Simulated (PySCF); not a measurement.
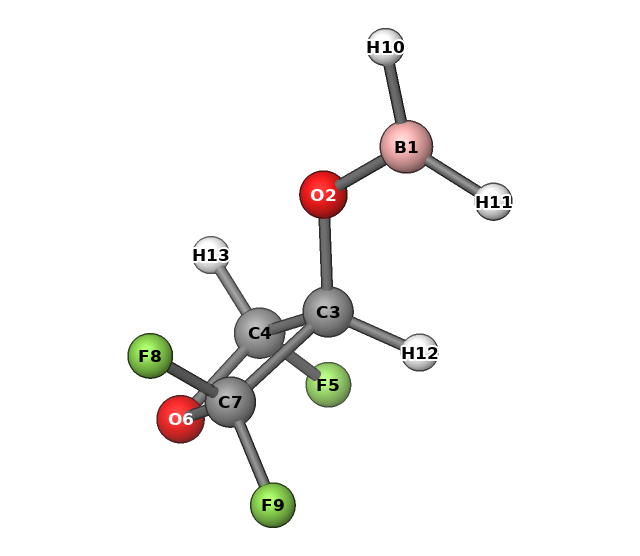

The geometry was computed by an optimisation with GFN2-xTB. No frequency run is at hand to confirm it as a minimum. Level of theory: B3LYP/pcJ-1 indirect spin-spin coupling, non-relativistic, gas phase (PySCF 2.14.0). Isotopes: 11B, 13C, 19F, 1H, 17O.

Give the spin–spin coupling constants of these pairs, with the number of bonds between them: B1/O2, C7/F8, F8/F9, F5/C7.

```
  pair  bonds apart  J (Hz)
B1, O2            1    −4.0
C7, F8            1  −358.4
F8, F9            2    45.7
F5, C7            3    11.0
```

Density functionals are unreliable for couplings to fluorine, so those rows may be far off.

The geometry is semi-empirical. Around B such bond lengths and angles can be off by a tenth of an ångström or more and by several degrees, and values that hang on the shape move with them.

Timing: the B3LYP/pcJ-1 indirect spin-spin coupling run behind this (13 atoms in its input) took 93 s on one thread of Arm Neoverse V1, with a peak memory of 1.1 GiB. The host was shared with other jobs.
